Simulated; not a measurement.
# Molecular dynamics of AlPH₅F (part 1 of 3)

The run: molecular dynamics of AlPH₅F. Method and program: RKS BLYP-D4/6-31G*.

It belongs to a series of runs on one base structure; here: dynamics from the highest image of the converged band. Figures and captions count atoms from 1; the log counts them from 0 in places.

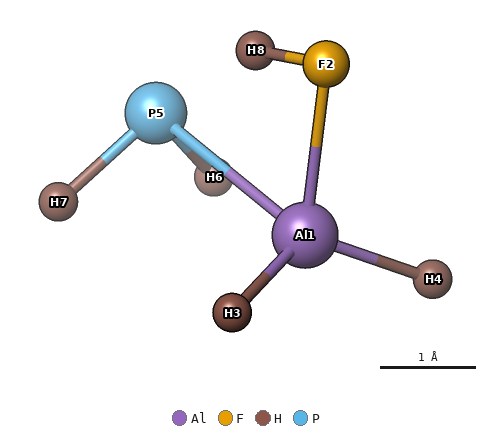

*The input geometry (ball-and-stick view, seen at a tilt; atoms are numbered from 1 in the order of the input). Sticks mark near contacts.*

Bond lengths as drawn: Al–F 1.91 Å, Al–H 1.59 Å, Al–P 2.56 Å, F–H 1.12 Å and H–P 1.42 to 1.43 Å.

Results in brief

| quantity | value |
| --- | --- |
| outcome | finished |
| mean temperature over the second half | 1364 K |
| trajectory | 200 steps, 100 fs |
| ensemble | nve |
| temperature in the input | 300.0 K |
| time step | 0.5 fs |
| potential energy (last step) | −18682.9408 eV |
| mean-field energy (last step) | −18682.6724 eV |
| largest force (length of the vector) (last step) | 3.217 eV/Å |
| hardware | 1 thread of Intel Xeon @ 2.50GHz (Skylake/Cascade Lake), 32 GiB of memory available, shared host |
| wall time | 6.3 min |
| peak memory | 0.13 GiB |

Notes

So short a trajectory is not equilibrated.

The input
```yaml
crystal:
  periodic: [false, false, false]
  atoms:
    - { symbol: Al, position_ang: [0.080416, -0.336091, -0.015944] }
    - { symbol: F, position_ang: [-0.118327, 0.080409, 1.839291] }
    - { symbol: H, position_ang: [1.495933, 0.202887, -0.502131] }
    - { symbol: H, position_ang: [-1.307384, -0.06844, -0.746683] }
    - { symbol: P, position_ang: [0.202793, -2.649386, 1.071276] }
    - { symbol: H, position_ang: [-0.772301, -3.096831, 0.133266] }
    - { symbol: H, position_ang: [1.395341, -2.893577, 0.330611] }
    - { symbol: H, position_ang: [-0.018969, -1.038572, 1.881912] }
basis:
  gaussian: { orbitals: "6-31G*" }
hamiltonian:
  xc: blyp
  dispersion: d4
md:
  timestep: 0.5
  n_steps: 200
  ensemble: nve
  temperature: 300.0
  initial_velocities: maxwell_boltzmann
  seed: 5509
```

Command:
```bash
dft run input.yaml --threads 1 --pin off --max-ram 2048MiB --backend cpu --events-out ev --progress --plain --runs-dir out
```

The program's output
```
Engine: dft, x86_64-unknown-linux-gnu
Functional definition: BLYP
  parameter beta = 0.0042
  parameter a = 0.04918
  parameter b = 0.132
  parameter c = 0.2533
  parameter d = 0.349
  exchange = b88_x(beta = beta)
  correlation = lyp_c(a = a, b = b, c = c, d = d)
774 factors; their error is unknown
mean field evaluation 1: about -18680.0534 eV, gradient 2.9e1 eV
mean field evaluation 2: about -18678.5702 eV, gradient 4.7e1 eV
mean field evaluation 4: about -18682.0337 eV, gradient 1.9e0 eV
mean field evaluation 8: about -18682.0451 eV, gradient 2.3e-2 eV
mean field evaluation 16: about -18682.0184 eV, gradient 3.1e-5 eV
mean field -18682.01835340 eV, -686.5515113605 hartree, gradient 3.1e-5 eV, S^2 0.000000; 0 other end points of the search recorded, 0 dependent functions left out
the calculation of the forces begins
reference -18682.01870683 eV, -686.5515243489 hartree; 21, 21 occupied and 42, 42 virtual orbitals, 774 factors
md step     0: t =     0.00 fs  T =   300.0 K  F+E_penalty+E_count = -18682.32027989 eV  E_kin = 0.232668 eV  conserved = -18682.08761189 eV  (25 SCF iters)
these checks for a lower state are left out or cut short: starts, cluster_reference, orbital_swaps, neighbouring_geometries, increment
774 factors; their error is unknown
mean field -18682.01487728 eV, -686.5513836157 hartree, gradient 2.0e-5 eV, S^2 0.000000; 0 other end points of the search recorded, 0 dependent functions left out
the calculation of the forces begins
reference -18682.01523085 eV, -686.5513966092 hartree; 21, 21 occupied and 42, 42 virtual orbitals, 774 factors
md step     1: t =     0.50 fs  T =   295.5 K  F+E_penalty+E_count = -18682.31673537 eV  E_kin = 0.229142 eV  conserved = -18682.08759333 eV  (28 SCF iters, 3 dispersion substeps)
[... from here on the SCF iterations and repeated set-up lines of each step are left out, up to the last step ...]
md step     2: t =     1.00 fs  T =   282.5 K  F+E_penalty+E_count = -18682.30660367 eV  E_kin = 0.219105 eV  conserved = -18682.08749867 eV  (27 SCF iters, 3 dispersion substeps)
md step     3: t =     1.50 fs  T =   263.2 K  F+E_penalty+E_count = -18682.29145050 eV  E_kin = 0.204111 eV  conserved = -18682.08733986 eV  (27 SCF iters, 3 dispersion substeps)
md step     4: t =     2.00 fs  T =   240.7 K  F+E_penalty+E_count = -18682.27382132 eV  E_kin = 0.186672 eV  conserved = -18682.08714922 eV  (27 SCF iters, 3 dispersion substeps)
md step     5: t =     2.50 fs  T =   218.9 K  F+E_penalty+E_count = -18682.25673973 eV  E_kin = 0.169769 eV  conserved = -18682.08697109 eV  (27 SCF iters, 3 dispersion substeps)
md step     6: t =     3.00 fs  T =   201.3 K  F+E_penalty+E_count = -18682.24300837 eV  E_kin = 0.156157 eV  conserved = -18682.08685131 eV  (26 SCF iters, 3 dispersion substeps)
md step     7: t =     3.50 fs  T =   190.4 K  F+E_penalty+E_count = -18682.23450467 eV  E_kin = 0.147684 eV  conserved = -18682.08682045 eV  (28 SCF iters, 3 dispersion substeps)
md step     8: t =     4.00 fs  T =   186.7 K  F+E_penalty+E_count = -18682.23171756 eV  E_kin = 0.144836 eV  conserved = -18682.08688200 eV  (28 SCF iters, 3 dispersion substeps)
md step     9: t =     4.50 fs  T =   189.1 K  F+E_penalty+E_count = -18682.23369539 eV  E_kin = 0.146684 eV  conserved = -18682.08701151 eV  (28 SCF iters, 3 dispersion substeps)
md step    10: t =     5.00 fs  T =   195.0 K  F+E_penalty+E_count = -18682.23841515 eV  E_kin = 0.151248 eV  conserved = -18682.08716722 eV  (28 SCF iters, 3 dispersion substeps)
md step    11: t =     5.50 fs  T =   201.3 K  F+E_penalty+E_count = -18682.24341759 eV  E_kin = 0.156111 eV  conserved = -18682.08730669 eV  (28 SCF iters, 3 dispersion substeps)
md step    12: t =     6.00 fs  T =   205.1 K  F+E_penalty+E_count = -18682.24647032 eV  E_kin = 0.159072 eV  conserved = -18682.08739850 eV  (28 SCF iters, 3 dispersion substeps)
md step    13: t =     6.50 fs  T =   204.5 K  F+E_penalty+E_count = -18682.24606195 eV  E_kin = 0.158633 eV  conserved = -18682.08742845 eV  (28 SCF iters, 3 dispersion substeps)
md step    14: t =     7.00 fs  T =   198.9 K  F+E_penalty+E_count = -18682.24163097 eV  E_kin = 0.154230 eV  conserved = -18682.08740049 eV  (28 SCF iters, 3 dispersion substeps)
md step    15: t =     7.50 fs  T =   188.5 K  F+E_penalty+E_count = -18682.23353512 eV  E_kin = 0.146206 eV  conserved = -18682.08732878 eV  (28 SCF iters, 3 dispersion substeps)
md step    16: t =     8.00 fs  T =   174.9 K  F+E_penalty+E_count = -18682.22284576 eV  E_kin = 0.135615 eV  conserved = -18682.08723117 eV  (27 SCF iters, 3 dispersion substeps)
md step    17: t =     8.50 fs  T =   159.8 K  F+E_penalty+E_count = -18682.21106081 eV  E_kin = 0.123934 eV  conserved = -18682.08712686 eV  (27 SCF iters, 3 dispersion substeps)
md step    18: t =     9.00 fs  T =   145.4 K  F+E_penalty+E_count = -18682.19980476 eV  E_kin = 0.112773 eV  conserved = -18682.08703211 eV  (26 SCF iters, 3 dispersion substeps)
md step    19: t =     9.50 fs  T =   133.6 K  F+E_penalty+E_count = -18682.19056735 eV  E_kin = 0.103608 eV  conserved = -18682.08695915 eV  (28 SCF iters, 3 dispersion substeps)
md step    20: t =    10.00 fs  T =   125.8 K  F+E_penalty+E_count = -18682.18450019 eV  E_kin = 0.097584 eV  conserved = -18682.08691650 eV  (26 SCF iters, 3 dispersion substeps)
md step    21: t =    10.50 fs  T =   123.0 K  F+E_penalty+E_count = -18682.18227446 eV  E_kin = 0.095365 eV  conserved = -18682.08690913 eV  (27 SCF iters, 3 dispersion substeps)
md step    22: t =    11.00 fs  T =   125.1 K  F+E_penalty+E_count = -18682.18399861 eV  E_kin = 0.097060 eV  conserved = -18682.08693853 eV  (26 SCF iters, 3 dispersion substeps)
md step    23: t =    11.50 fs  T =   131.8 K  F+E_penalty+E_count = -18682.18919560 eV  E_kin = 0.102193 eV  conserved = -18682.08700261 eV  (26 SCF iters, 3 dispersion substeps)
md step    24: t =    12.00 fs  T =   141.5 K  F+E_penalty+E_count = -18682.19684361 eV  E_kin = 0.109749 eV  conserved = -18682.08709488 eV  (26 SCF iters, 3 dispersion substeps)
md step    25: t =    12.50 fs  T =   152.5 K  F+E_penalty+E_count = -18682.20548973 eV  E_kin = 0.118287 eV  conserved = -18682.08720301 eV  (27 SCF iters, 3 dispersion substeps)
md step    26: t =    13.00 fs  T =   162.6 K  F+E_penalty+E_count = -18682.21344885 eV  E_kin = 0.126139 eV  conserved = -18682.08731004 eV  (27 SCF iters, 3 dispersion substeps)
md step    27: t =    13.50 fs  T =   169.8 K  F+E_penalty+E_count = -18682.21908362 eV  E_kin = 0.131689 eV  conserved = -18682.08739430 eV  (27 SCF iters, 3 dispersion substeps)
md step    28: t =    14.00 fs  T =   172.4 K  F+E_penalty+E_count = -18682.22114713 eV  E_kin = 0.133714 eV  conserved = -18682.08743339 eV  (27 SCF iters, 3 dispersion substeps)
md step    29: t =    14.50 fs  T =   169.8 K  F+E_penalty+E_count = -18682.21912645 eV  E_kin = 0.131717 eV  conserved = -18682.08740922 eV  (28 SCF iters, 3 dispersion substeps)
md step    30: t =    15.00 fs  T =   162.7 K  F+E_penalty+E_count = -18682.21349509 eV  E_kin = 0.126176 eV  conserved = -18682.08731872 eV  (28 SCF iters, 3 dispersion substeps)
md step    31: t =    15.50 fs  T =   152.9 K  F+E_penalty+E_count = -18682.20574730 eV  E_kin = 0.118569 eV  conserved = -18682.08717860 eV  (28 SCF iters, 3 dispersion substeps)
md step    32: t =    16.00 fs  T =   143.3 K  F+E_penalty+E_count = -18682.19812752 eV  E_kin = 0.111103 eV  conserved = -18682.08702436 eV  (26 SCF iters, 3 dispersion substeps)
md step    33: t =    16.50 fs  T =   136.9 K  F+E_penalty+E_count = -18682.19306266 eV  E_kin = 0.106159 eV  conserved = -18682.08690371 eV  (27 SCF iters, 3 dispersion substeps)
md step    34: t =    17.00 fs  T =   136.1 K  F+E_penalty+E_count = -18682.19243203 eV  E_kin = 0.105574 eV  conserved = -18682.08685828 eV  (27 SCF iters, 3 dispersion substeps)
md step    35: t =    17.50 fs  T =   141.9 K  F+E_penalty+E_count = -18682.19693711 eV  E_kin = 0.110031 eV  conserved = -18682.08690592 eV  (27 SCF iters, 3 dispersion substeps)
md step    36: t =    18.00 fs  T =   153.2 K  F+E_penalty+E_count = -18682.20583145 eV  E_kin = 0.118799 eV  conserved = -18682.08703259 eV  (28 SCF iters, 3 dispersion substeps)
md step    37: t =    18.50 fs  T =   167.5 K  F+E_penalty+E_count = -18682.21713511 eV  E_kin = 0.129937 eV  conserved = -18682.08719821 eV  (28 SCF iters, 3 dispersion substeps)
md step    38: t =    19.00 fs  T =   181.7 K  F+E_penalty+E_count = -18682.22824768 eV  E_kin = 0.140895 eV  conserved = -18682.08735228 eV  (26 SCF iters, 3 dispersion substeps)
md step    39: t =    19.50 fs  T =   192.5 K  F+E_penalty+E_count = -18682.23671741 eV  E_kin = 0.149263 eV  conserved = -18682.08745421 eV  (28 SCF iters, 3 dispersion substeps)
md step    40: t =    20.00 fs  T =   197.8 K  F+E_penalty+E_count = -18682.24088431 eV  E_kin = 0.153402 eV  conserved = -18682.08748242 eV  (27 SCF iters, 3 dispersion substeps)
md step    41: t =    20.50 fs  T =   197.0 K  F+E_penalty+E_count = -18682.24022703 eV  E_kin = 0.152790 eV  conserved = -18682.08743678 eV  (28 SCF iters, 3 dispersion substeps)
md step    42: t =    21.00 fs  T =   190.9 K  F+E_penalty+E_count = -18682.23537622 eV  E_kin = 0.148041 eV  conserved = -18682.08733553 eV  (28 SCF iters, 3 dispersion substeps)
md step    43: t =    21.50 fs  T =   181.4 K  F+E_penalty+E_count = -18682.22786338 eV  E_kin = 0.140661 eV  conserved = -18682.08720285 eV  (28 SCF iters, 3 dispersion substeps)
md step    44: t =    22.00 fs  T =   171.1 K  F+E_penalty+E_count = -18682.21974153 eV  E_kin = 0.132677 eV  conserved = -18682.08706464 eV  (28 SCF iters, 3 dispersion substeps)
md step    45: t =    22.50 fs  T =   162.8 K  F+E_penalty+E_count = -18682.21317931 eV  E_kin = 0.126237 eV  conserved = -18682.08694258 eV  (28 SCF iters, 3 dispersion substeps)
md step    46: t =    23.00 fs  T =   158.9 K  F+E_penalty+E_count = -18682.21011131 eV  E_kin = 0.123259 eV  conserved = -18682.08685252 eV  (28 SCF iters, 3 dispersion substeps)
md step    47: t =    23.50 fs  T =   161.4 K  F+E_penalty+E_count = -18682.21197907 eV  E_kin = 0.125176 eV  conserved = -18682.08680348 eV  (27 SCF iters, 3 dispersion substeps)
md step    48: t =    24.00 fs  T =   171.2 K  F+E_penalty+E_count = -18682.21957333 eV  E_kin = 0.132774 eV  conserved = -18682.08679919 eV  (28 SCF iters, 3 dispersion substeps)
md step    49: t =    24.50 fs  T =   188.4 K  F+E_penalty+E_count = -18682.23296747 eV  E_kin = 0.146129 eV  conserved = -18682.08683847 eV  (27 SCF iters, 3 dispersion substeps)
md step    50: t =    25.00 fs  T =   212.3 K  F+E_penalty+E_count = -18682.25153297 eV  E_kin = 0.164617 eV  conserved = -18682.08691577 eV  (27 SCF iters, 3 dispersion substeps)
md step    51: t =    25.50 fs  T =   241.1 K  F+E_penalty+E_count = -18682.27402949 eV  E_kin = 0.187008 eV  conserved = -18682.08702121 eV  (26 SCF iters, 3 dispersion substeps)
md step    52: t =    26.00 fs  T =   272.9 K  F+E_penalty+E_count = -18682.29876865 eV  E_kin = 0.211628 eV  conserved = -18682.08714031 eV  (26 SCF iters, 3 dispersion substeps)
md step    53: t =    26.50 fs  T =   305.1 K  F+E_penalty+E_count = -18682.32385381 eV  E_kin = 0.236600 eV  conserved = -18682.08725352 eV  (26 SCF iters, 3 dispersion substeps)
md step    54: t =    27.00 fs  T =   335.4 K  F+E_penalty+E_count = -18682.34749475 eV  E_kin = 0.260157 eV  conserved = -18682.08733773 eV  (27 SCF iters, 3 dispersion substeps)
md step    55: t =    27.50 fs  T =   362.3 K  F+E_penalty+E_count = -18682.36837530 eV  E_kin = 0.281007 eV  conserved = -18682.08736846 eV  (26 SCF iters, 3 dispersion substeps)
md step    56: t =    28.00 fs  T =   385.1 K  F+E_penalty+E_count = -18682.38602698 eV  E_kin = 0.298699 eV  conserved = -18682.08732800 eV  (26 SCF iters, 3 dispersion substeps)
md step    57: t =    28.50 fs  T =   404.7 K  F+E_penalty+E_count = -18682.40110818 eV  E_kin = 0.313899 eV  conserved = -18682.08720905 eV  (26 SCF iters, 3 dispersion substeps)
md step    58: t =    29.00 fs  T =   423.5 K  F+E_penalty+E_count = -18682.41548586 eV  E_kin = 0.328460 eV  conserved = -18682.08702597 eV  (25 SCF iters, 3 dispersion substeps)
md step    59: t =    29.50 fs  T =   445.1 K  F+E_penalty+E_count = -18682.43200317 eV  E_kin = 0.345187 eV  conserved = -18682.08681627 eV  (27 SCF iters, 3 dispersion substeps)
md step    60: t =    30.00 fs  T =   473.6 K  F+E_penalty+E_count = -18682.45390886 eV  E_kin = 0.367278 eV  conserved = -18682.08663135 eV  (26 SCF iters, 3 dispersion substeps)
md step    61: t =    30.50 fs  T =   512.6 K  F+E_penalty+E_count = -18682.48406744 eV  E_kin = 0.397544 eV  conserved = -18682.08652371 eV  (27 SCF iters, 3 dispersion substeps)
md step    62: t =    31.00 fs  T =   564.3 K  F+E_penalty+E_count = -18682.52418167 eV  E_kin = 0.437656 eV  conserved = -18682.08652545 eV  (27 SCF iters, 3 dispersion substeps)
md step    63: t =    31.50 fs  T =   628.8 K  F+E_penalty+E_count = -18682.57432276 eV  E_kin = 0.487687 eV  conserved = -18682.08663591 eV  (27 SCF iters, 3 dispersion substeps)
md step    64: t =    32.00 fs  T =   704.2 K  F+E_penalty+E_count = -18682.63295229 eV  E_kin = 0.546130 eV  conserved = -18682.08682267 eV  (27 SCF iters, 3 dispersion substeps)
md step    65: t =    32.50 fs  T =   787.0 K  F+E_penalty+E_count = -18682.69741824 eV  E_kin = 0.610383 eV  conserved = -18682.08703527 eV  (27 SCF iters, 3 dispersion substeps)
md step    66: t =    33.00 fs  T =   873.5 K  F+E_penalty+E_count = -18682.76471605 eV  E_kin = 0.677490 eV  conserved = -18682.08722620 eV  (27 SCF iters, 3 dispersion substeps)
md step    67: t =    33.50 fs  T =   960.4 K  F+E_penalty+E_count = -18682.83221895 eV  E_kin = 0.744854 eV  conserved = -18682.08736466 eV  (27 SCF iters, 3 dispersion substeps)
md step    68: t =    34.00 fs  T =  1045.3 K  F+E_penalty+E_count = -18682.89815021 eV  E_kin = 0.810708 eV  conserved = -18682.08744205 eV  (26 SCF iters, 3 dispersion substeps)
md step    69: t =    34.50 fs  T =  1127.2 K  F+E_penalty+E_count = -18682.96170669 eV  E_kin = 0.874234 eV  conserved = -18682.08747268 eV  (26 SCF iters, 3 dispersion substeps)
md step    70: t =    35.00 fs  T =  1206.1 K  F+E_penalty+E_count = -18683.02286201 eV  E_kin = 0.935381 eV  conserved = -18682.08748125 eV  (26 SCF iters, 3 dispersion substeps)
md step    71: t =    35.50 fs  T =  1282.3 K  F+E_penalty+E_count = -18683.08198139 eV  E_kin = 0.994484 eV  conserved = -18682.08749730 eV  (26 SCF iters, 3 dispersion substeps)
md step    72: t =    36.00 fs  T =  1356.2 K  F+E_penalty+E_count = -18683.13936804 eV  E_kin = 1.051823 eV  conserved = -18682.08754546 eV  (25 SCF iters, 3 dispersion substeps)
md step    73: t =    36.50 fs  T =  1427.7 K  F+E_penalty+E_count = -18683.19487571 eV  E_kin = 1.107236 eV  conserved = -18682.08763985 eV  (26 SCF iters, 3 dispersion substeps)
md step    74: t =    37.00 fs  T =  1495.6 K  F+E_penalty+E_count = -18683.24768367 eV  E_kin = 1.159903 eV  conserved = -18682.08778104 eV  (26 SCF iters, 3 dispersion substeps)
md step    75: t =    37.50 fs  T =  1558.0 K  F+E_penalty+E_count = -18683.29627167 eV  E_kin = 1.208313 eV  conserved = -18682.08795852 eV  (26 SCF iters, 3 dispersion substeps)
md step    76: t =    38.00 fs  T =  1612.3 K  F+E_penalty+E_count = -18683.33856332 eV  E_kin = 1.250410 eV  conserved = -18682.08815334 eV  (27 SCF iters, 3 dispersion substeps)
md step    77: t =    38.50 fs  T =  1655.4 K  F+E_penalty+E_count = -18683.37219220 eV  E_kin = 1.283849 eV  conserved = -18682.08834289 eV  (26 SCF iters, 3 dispersion substeps)
md step    78: t =    39.00 fs  T =  1684.3 K  F+E_penalty+E_count = -18683.39481509 eV  E_kin = 1.306307 eV  conserved = -18682.08850845 eV  (26 SCF iters, 3 dispersion substeps)
md step    79: t =    39.50 fs  T =  1696.5 K  F+E_penalty+E_count = -18683.40437351 eV  E_kin = 1.315735 eV  conserved = -18682.08863859 eV  (27 SCF iters, 3 dispersion substeps)
md step    80: t =    40.00 fs  T =  1689.8 K  F+E_penalty+E_count = -18683.39926303 eV  E_kin = 1.310537 eV  conserved = -18682.08872561 eV  (27 SCF iters, 3 dispersion substeps)
md step    81: t =    40.50 fs  T =  1662.9 K  F+E_penalty+E_count = -18683.37844370 eV  E_kin = 1.289679 eV  conserved = -18682.08876449 eV  (27 SCF iters, 3 dispersion substeps)
md step    82: t =    41.00 fs  T =  1615.3 K  F+E_penalty+E_count = -18683.34151335 eV  E_kin = 1.252759 eV  conserved = -18682.08875434 eV  (27 SCF iters, 3 dispersion substeps)
md step    83: t =    41.50 fs  T =  1547.3 K  F+E_penalty+E_count = -18683.28874433 eV  E_kin = 1.200050 eV  conserved = -18682.08869398 eV  (27 SCF iters, 3 dispersion substeps)
```
